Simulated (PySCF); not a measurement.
# C₃H₁₁BSSi (SMILES CCBCS[SiH3]): what the fields show

Input

```
{"job": {"kind": "nmr", "xc": "PBE0", "basis": "pcSseg-1"}, "charge": 0, "multiplicity": 1}
C     -1.599864     1.297136     0.135345
C     -1.836697    -0.224027     0.124119
B     -0.580667    -0.943704    -0.505468
C      0.503672    -1.579071     0.431622
S      2.225964    -1.499116    -0.223577
Si     2.520535     0.611324    -0.269682
H     -1.435598     1.666479    -0.874175
H     -2.461535     1.812909     0.553577
H     -0.726399     1.545382     0.735092
H     -2.741544    -0.413866    -0.456449
H     -2.038856    -0.541125     1.149128
H     -0.442122    -0.987691    -1.667435
H      0.528527    -1.178293     1.445848
H      0.315012    -2.651918     0.521644
H      1.534486     1.222067    -1.155043
H      3.884941     0.751571    -0.743038
H      2.343147     1.123973     1.087506
```

Launched as:

```sh
OMP_NUM_THREADS=1 python probes_run.py task.json out
```

Geometry: GFN2-xTB.

Computed with PBE0/pcSseg-1, SCF density, gas phase, non-relativistic in PySCF 2.14.0.

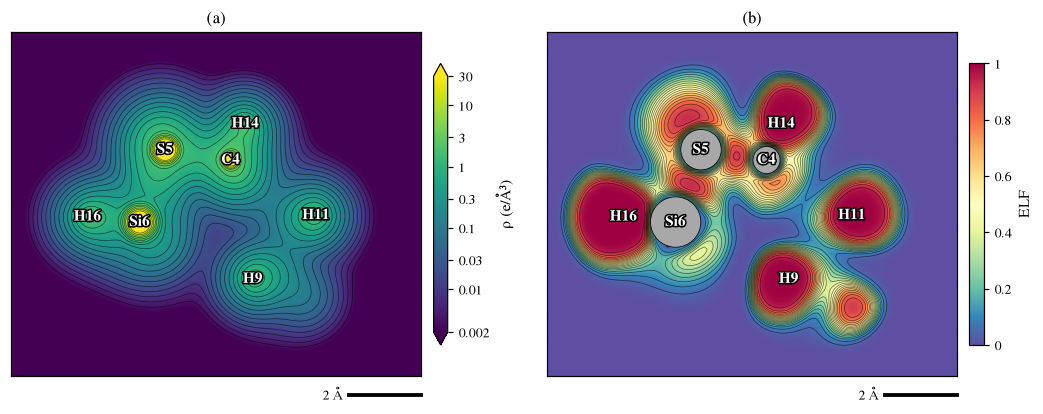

Figure 1. (a) total electron density; (b) electron localisation function on the plane of atoms S5, Si6 and H16. Grey discs cover the atomic cores in the ELF map.

Q: Read the bonding off the picture.

A:
- The section cuts through C, S, Si and H sites.
- C–S (1.84 Å): ρ is about 1.1 e/Å³ halfway; the ELF peaks at about 0.90 between the atoms (localised, covalent bonding).
- Si–S (2.13 Å): ρ is about 0.86 e/Å³ halfway; the ELF peaks at about 0.95 between the atoms: a shared electron pair.
- C–H (1.09 Å): ρ is about 1.9 e/Å³ halfway; the ELF climbs to about 1 towards the hydrogen, as it does in any bond to H: an ordinary covalent bond to hydrogen.
- Si–H (1.45 Å): the density is about 0.83 e/Å³ at the midpoint; the ELF climbs to about 1 towards the hydrogen.
- The ELF also peaks beside S5, away from the bonds: lone-pair regions.

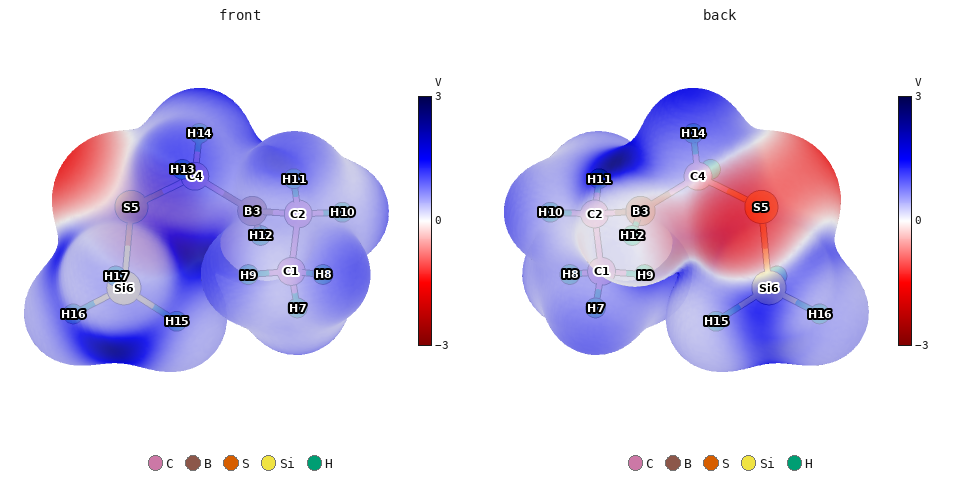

Figure 2. The molecular electrostatic potential painted on the density surface at 0.004 e/bohr³, seen from the front and from behind; red is negative and blue positive.

Q: Which sites attract a positive test charge, and which a negative one?

A: A positive charge is drawn to the negative regions and a negative charge to the positive ones. The most negative region (about −1.3 V, or −30 kcal/mol for a unit charge) lies over S5, the most positive (about +2.4 V, or +55 kcal/mol for a unit charge) over B3 and Si6.

Q: How polar is the molecule by this calculation?

A: Its dipole moment is 2.04 D.

The PBE0/pcSseg-1 NMR shielding run behind this (17 atoms in its input) needed 32 s of wall time on one thread of Arm Neoverse V1, with a peak memory of 0.82 GiB. The host was shared, so the time is rough.
